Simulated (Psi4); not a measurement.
## AlHOF2: single-point calculation

The run: single-point calculation of AlHOF2. Method and program: HF/STO-3G, RHF (Psi4 1.11).

The geometry comes from this level: PBE0-D4/def2-TZVP.

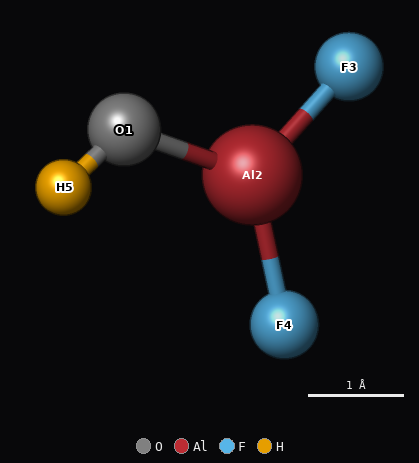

**Figure 1.** The input geometry (ball-and-stick view, seen at a tilt; atoms are numbered from 1 in the order of the input). Sticks mark near contacts. Bond lengths as drawn: Al–F 1.63 to 1.64 Å, Al–O 1.67 Å and H–O 0.96 Å.

Input file (job.dat):
```
memory 1600 MB

molecule geom {
  0 1
  O      0.004500     1.227000     0.002400
  Al     0.185700    -0.435200     0.092100
  F      1.487400    -1.050600     0.862600
  F     -0.897900    -1.471800    -0.566700
  H     -0.729900     1.657100    -0.431800
  units angstrom
  symmetry c1
  no_reorient
  no_com
}

set basis STO-3G
set reference rhf
set puream true
set e_convergence 1e-09
set d_convergence 1e-08
set scf_type pk

E, wfn = energy("scf", return_wfn=True)
oeprop(wfn, "DIPOLE", "LOWDIN_CHARGES", "QUADRUPOLE")
```

Run on 1 thread of Intel Xeon (Sapphire Rapids), 16 GiB of memory available, shared host.

Run as:
```bash
psi4 -n 1 job.dat job.out
```

Log:
```
Psi4 1.11 release

   => Loading Basis Set <=

    Name: STO-3G
    Role: ORBITAL
    Keyword: BASIS

         ---------------------------------------------------------
                                   SCF
                              RHF Reference
                        1 Threads,   1525 MiB Core
         ---------------------------------------------------------

  ==> Geometry <==

    Molecular point group: c1
    Full point group: C1

    Geometry (in Angstrom), charge = 0, multiplicity = 1:

       Center              X                  Y                   Z               Mass
    ------------   -----------------  -----------------  -----------------  -----------------
         O            0.004500000000     1.227000000000     0.002400000000    15.994914619570
         AL           0.185700000000    -0.435200000000     0.092100000000    26.981538530000
         F            1.487400000000    -1.050600000000     0.862600000000    18.998403162730
         F           -0.897900000000    -1.471800000000    -0.566700000000    18.998403162730
         H           -0.729900000000     1.657100000000    -0.431800000000     1.007825032230

  Running in c1 symmetry.

  Rotational constants: A =      0.22285  B =      0.17216  C =      0.09714 [cm^-1]
  Rotational constants: A =   6680.87939  B =   5161.32279  C =   2912.11349 [MHz]
  Nuclear repulsion =  160.477498767310010

  Charge       = 0
  Multiplicity = 1
  Electrons    = 40
  Nalpha       = 20
  Nbeta        = 20

  ==> Algorithm <==

  SCF Algorithm Type is PK.
  DIIS enabled.
  MOM disabled.
  Fractional occupation disabled.
  Guess Type is SAD.
  Energy threshold   = 1.00e-09
  Density threshold  = 1.00e-08
  Integral threshold = 1.00e-12

  ==> Primary Basis <==

  Basis Set: STO-3G
    Blend: STO-3G
    Number of shells: 15
    Number of basis functions: 25
    Number of Cartesian functions: 25
    Spherical Harmonics?: true
    Max angular momentum: 1

  ==> Integral Setup <==

  Using in-core PK algorithm.
   Calculation information:
      Number of atoms:                   5
      Number of AO shells:              15
      Number of primitives:             45
      Number of atomic orbitals:        25
      Number of basis functions:        25

      Integral cutoff                 1.00e-12
      Number of threads:                 1

  Performing in-core PK
  Using 105950 doubles for integral storage.
  We computed 6483 shell quartets total.
  Whereas there are 7260 unique shell quartets.

  ==> DiskJK: Disk-Based J/K Matrices <==

    J tasked:                  Yes
    K tasked:                  Yes
    wK tasked:                  No
    Memory [MiB]:             1144
    Schwarz Cutoff:          1E-12

  Minimum eigenvalue in the overlap matrix is 3.5265231620E-01.
  Reciprocal condition number of the overlap matrix is 1.8589889266E-01.
    Using symmetric orthogonalization.

  ==> Pre-Iterations <==

  SCF Guess: Superposition of Atomic Densities via on-the-fly atomic UHF (no occupation information).

   -------------------------
    Irrep   Nso     Nmo
   -------------------------
     A         25      25
   -------------------------
    Total      25      25
   -------------------------

  ==> Iterations <==

                        Total Energy        Delta E     RMS |[F,P]|

   @RHF iter SAD:  -507.26799393035026   -5.07268e+02   0.00000e+00
   @RHF iter   1:  -509.46153325130126   -2.19354e+00   1.68084e-02 ADIIS/DIIS
   @RHF iter   2:  -509.61612567315467   -1.54592e-01   3.81589e-03 ADIIS/DIIS
   @RHF iter   3:  -509.62243548968780   -6.30982e-03   8.62988e-04 ADIIS/DIIS
   @RHF iter   4:  -509.62307969154028   -6.44202e-04   1.96156e-04 ADIIS/DIIS
   @RHF iter   5:  -509.62311738171383   -3.76902e-05   5.14325e-05 DIIS
   @RHF iter   6:  -509.62312038910187   -3.00739e-06   9.16325e-06 DIIS
   @RHF iter   7:  -509.62312047185321   -8.27513e-08   1.30307e-06 DIIS
   @RHF iter   8:  -509.62312047359467   -1.74145e-09   3.39082e-07 DIIS
   @RHF iter   9:  -509.62312047372734   -1.32673e-10   6.94262e-08 DIIS
   @RHF iter  10:  -509.62312047373200   -4.66116e-12   1.21020e-08 DIIS
   @RHF iter  11:  -509.62312047373194    5.68434e-14   3.27630e-09 DIIS
  Energy and wave function converged.

  ==> Post-Iterations <==

    Orbital Energies [Eh]
    ---------------------

    Doubly Occupied:

       1A    -57.826230     2A    -25.769589     3A    -25.764922
       4A    -20.129921     5A     -4.762669     6A     -2.993149
       7A     -2.992338     8A     -2.991957     9A     -1.388715
      10A     -1.376152    11A     -1.194882    12A     -0.563609
      13A     -0.476766    14A     -0.432485    15A     -0.428746
      16A     -0.405990    17A     -0.385827    18A     -0.379764
      19A     -0.341776    20A     -0.340309

    Virtual:

      21A      0.381056    22A      0.402639    23A      0.644848
      24A      0.722264    25A      0.839630

    Final Occupation by Irrep:
              A
    DOCC [    20 ]
    NA   [    20 ]
    NB   [    20 ]

  @RHF Final Energy:  -509.62312047373194

   => Energetics <=

    Nuclear Repulsion Energy =            160.4774987673100100
    One-Electron Energy =               -1038.3096463759081871
    Two-Electron Energy =                 368.2090271348662895
    Total Energy =                       -509.6231204737319445

Computation Completed

Properties will be evaluated at   0.000000,   0.000000,   0.000000 [a0]

Properties computed using the SCF density matrix

 Multipole Moments:

 ------------------------------------------------------------------------------------
     Multipole            Electronic (a.u.)      Nuclear  (a.u.)        Total (a.u.)
 ------------------------------------------------------------------------------------

 L = 1.  Multiply by 2.5417464519 to convert [e a0] to [Debye]
 Dipole X            :        -13.6732317           13.2766488           -0.3965828
 Dipole Y            :         32.0870044          -31.9101043            0.1769001
 Dipole Z            :         -6.7503232            6.5153977           -0.2349254
 Magnitude           :                                                    0.4937222

 ------------------------------------------------------------------------------------

	total time  =          1 seconds =       0.02 minutes

Properties will be evaluated at   0.000000,   0.000000,   0.000000 [a0]
OEProp: No title given, name of density matrix used for the following properties is 'SCF density'

 Multipole Moments:

 ------------------------------------------------------------------------------------
     Multipole            Electronic (a.u.)      Nuclear  (a.u.)        Total (a.u.)
 ------------------------------------------------------------------------------------

 L = 1.  Multiply by 2.5417464519 to convert [e a0] to [Debye]
 Dipole X            :        -13.6732317           13.2766488           -0.3965828
 Dipole Y            :         32.0870044          -31.9101043            0.1769001
 Dipole Z            :         -6.7503232            6.5153977           -0.2349254
 Magnitude           :                                                    0.4937222

 L = 2.  Multiply by 1.3450342976 to convert [e a0^2] to [Debye ang]
 Quadrupole XX       :       -118.7443090          100.5199859          -18.2243231
 Quadrupole XY       :         14.3385177          -15.6632638           -1.3247461
 Quadrupole XZ       :        -62.1050190           59.5097826           -2.5952365
 Quadrupole YY       :       -186.7227449          166.7044495          -20.0182954
 Quadrupole YZ       :          5.7864685           -6.6516398           -0.8651713
 Quadrupole ZZ       :        -50.7344778           35.2957531          -15.4387248
 Traceless XX        :         -0.0104651           -0.3200769           -0.3305420
 Traceless YY        :        -67.9889010           65.8643867           -2.1245143
 Traceless ZZ        :         67.9993661          -65.5443098            2.4550563

 ------------------------------------------------------------------------------------
  Lowdin Charges: (a.u.)
   Center  Symbol    Alpha    Beta     Spin     Total
       1     O     4.20879  4.20879  0.00000 -0.41758
       2    AL     6.02668  6.02668  0.00000  0.94663
       3     F     4.65668  4.65668  0.00000 -0.31336
       4     F     4.66135  4.66135  0.00000 -0.32270
       5     H     0.44650  0.44650  0.00000  0.10701

  Total alpha = 20.00000, Total beta = 20.00000, Total charge =  0.00000

    Psi4 run time: 0:00:00.54
```

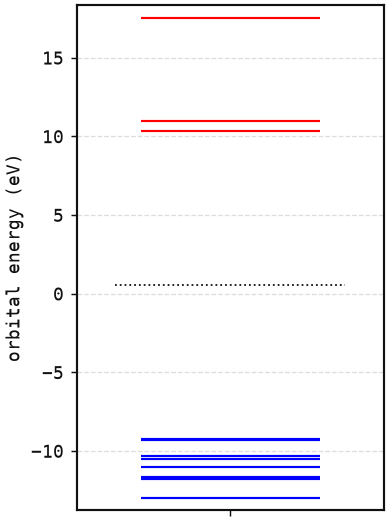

**Figure 2.** Orbital energies near the frontier; the dotted line parts filled from empty levels, and levels within 0.02 eV of each other stand side by side. Highest filled −9.26 eV, lowest empty 10.37 eV, 19.63 eV apart.

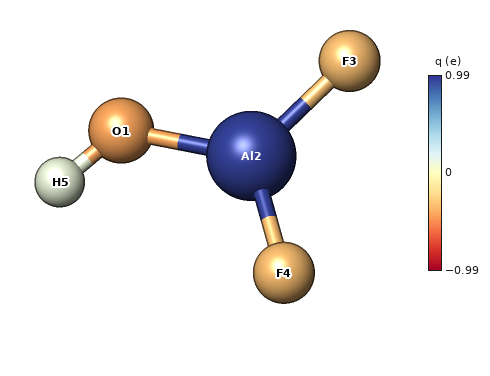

**Figure 3.** Löwdin charges, as the colour of each atom (ball-and-stick view, seen at a tilt; atoms are numbered from 1 in the order of the input). By element: O −0.42, Al +0.95, F −0.32 to −0.31 and H +0.11 e.

Key numbers:

- outcome: converged
- total energy: −509.623120 hartree
- basis functions: 25
- HOMO: −9.26 eV
- LUMO: 10.37 eV
- dipole moment: 1.25 D
- wall time: 1.5 s
- peak memory: 0.18 GiB
